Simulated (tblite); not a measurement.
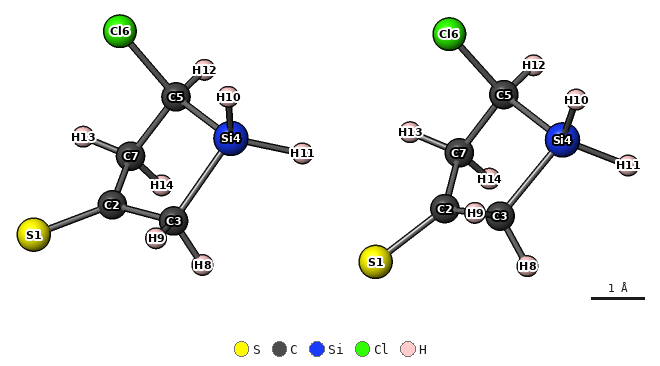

Two geometries of C$_{4}$H$_{7}$ClSSi, drawn at one scale. One is the start of a relaxation, the other its converged end. The picture is a ball-and-stick view, seen from a free direction.

Level of theory: tblite, GFN2-xTB geometry optimisation, gas phase. 

Which geometry has the lower energy?

Answer. The left one is the relaxed one. The energy falls by 0.204 eV in 89 geometry steps. The atom that moves furthest after the best rigid fit is S1 (0.72 Å). By element the largest moves are S 0.72 Å, H 0.54 Å, Cl 0.20 Å, C 0.18 Å, Si 0.11 Å. Some distances before and after: C2–C3 1.543 → 1.490 Å, S1–C2 1.663 → 1.620 Å, Si4–C5 1.884 → 1.925 Å, Si4–H10 1.495 → 1.455 Å. Among the angles between lasting bonds that change: Si4–C3–H9 111.4° → 116.2°, Si4–C5–H12 112.5° → 117.2°, C3–C2–C7 116.6° → 112.9°. Among other motions, torsion angles change about C2–C3 by about 30°, C3–Si4 by about 25°.

Timing: the GFN2-xTB geometry optimisation behind this (14 atoms in its input) took 1.1 s of wall time on one thread of Arm Neoverse N1, with a peak memory of 0.18 GiB. The host was shared with other jobs, which can slow a run.
